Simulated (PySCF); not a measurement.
```yaml
atoms:
  - { symbol: C, position_ang: [-0.7103, -0.2841, 1.6325] }
  - { symbol: B, position_ang: [-0.2628, 0.0522, 0.0983] }
  - { symbol: C, position_ang: [-1.4490, 0.7094, -0.8117] }
  - { symbol: O, position_ang: [0.2835, -1.2030, -0.5760] }
  - { symbol: C, position_ang: [1.5327, -1.0489, -0.8908] }
  - { symbol: O, position_ang: [2.2339, -1.8789, -1.4390] }
  - { symbol: C, position_ang: [1.9770, 0.3603, -0.4520] }
  - { symbol: O, position_ang: [3.0891, 0.8335, -0.5947] }
  - { symbol: O, position_ang: [0.9647, 0.9589, 0.0959] }
  - { symbol: H, position_ang: [-1.5363, -0.9916, 1.6517] }
  - { symbol: H, position_ang: [0.1096, -0.7192, 2.2013] }
  - { symbol: H, position_ang: [-1.0305, 0.6162, 2.1525] }
  - { symbol: H, position_ang: [-1.7956, 1.6471, -0.3826] }
  - { symbol: H, position_ang: [-1.1075, 0.9166, -1.8244] }
  - { symbol: H, position_ang: [-2.3031, 0.0394, -0.8828] }
```

Geometry: GFN2-xTB.

All numbers below come from PBE0/pcSseg-1, SCF density, gas phase, non-relativistic in PySCF.

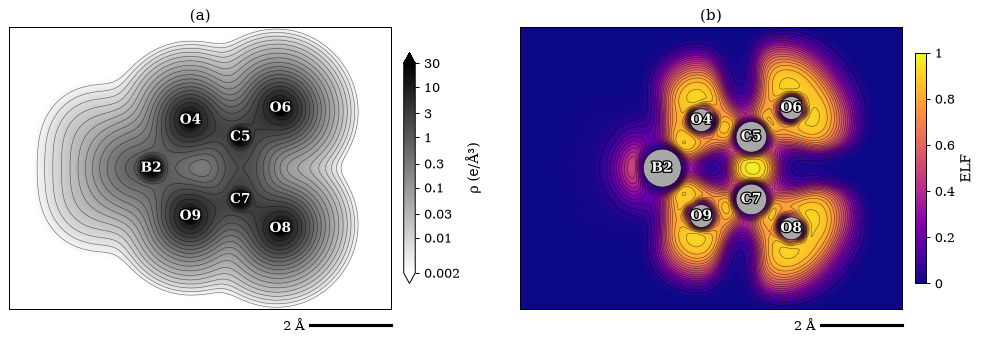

C4H6BO4 (SMILES C[B-]1(C)OC(=O)C(=O)O1) (charge −1). (a) electron density; (b) electron localisation function on the plane of atoms C5, C7 and O9. Grey discs cover the atomic cores in the ELF map.

Question: What do the fields say about this system?

Answer: Atoms in the plane: B, O and C.
C–O (1.22 Å): ρ is about 3.2 e/Å³ halfway; the ELF peaks at about 0.85 between the atoms (a multiple bond).
B–O (1.53 Å): the density is about 1.4 e/Å³ at the midpoint; the ELF peaks at about 0.90 between the atoms; a polar covalent bond.
C–C (1.54 Å): the density is about 1.7 e/Å³ at the midpoint; the ELF peaks at about 0.95 between the atoms; a shared electron pair.
C–O (1.30 Å): ρ at the midpoint is about 2.7 e/Å³; the ELF peaks at about 0.85 between the atoms (a short, strongly polar bond).
The ELF also peaks beside O8, O9, O6 and O4, away from the bonds: lone-pair regions.

Timing: the PBE0/pcSseg-1 NMR shielding run behind this (15 atoms in its input) took 1.7 min of wall time on one thread (processor not recorded).
